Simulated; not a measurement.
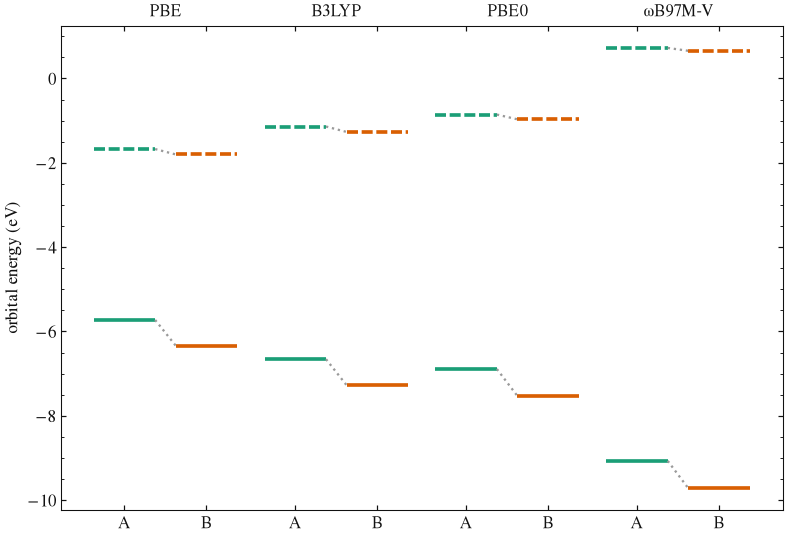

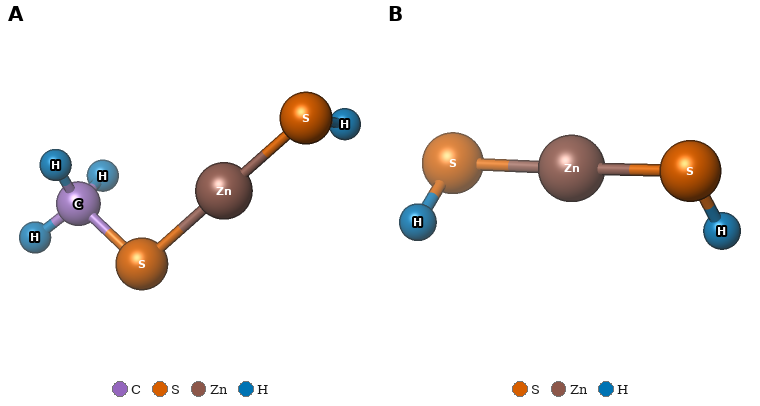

One change: A, CH₄S₂Zn (SMILES C[S][Zn][SH]), becomes B, ZnH₂S₂ (SMILES [SH][Zn][SH]). CH₃ on S is replaced by H. HOMO (solid) and LUMO (dashed) computed in def2-TZVPP at PBE0-D4/def2-TZVP geometries, both minima by their frequencies, gas phase. Empty levels above zero depend strongly on the basis.

**What does the change do to HOMO and LUMO?**

PBE: the HOMO falls by 0.61 eV, the LUMO falls by 0.13 eV, and the separation goes from 4.05 to 4.53 eV. B3LYP: the HOMO falls by 0.62 eV, the LUMO falls by 0.13 eV, and the separation goes from 5.52 to 6.00 eV. PBE0: the HOMO falls by 0.64 eV, the LUMO falls by 0.11 eV, and the separation goes from 6.03 to 6.56 eV. ωB97M-V: the HOMO falls by 0.65 eV, the LUMO falls by 0.07 eV, and the separation goes from 9.79 to 10.37 eV.

**Do the functionals agree on the effect?**

They agree on the direction for both levels; the HOMO shift lies between −0.65 and −0.61 eV and the LUMO shift between −0.13 and −0.07 eV, while the separations themselves differ by up to 5.8 eV between functionals.

Caveats: one conformer of each flexible molecule.
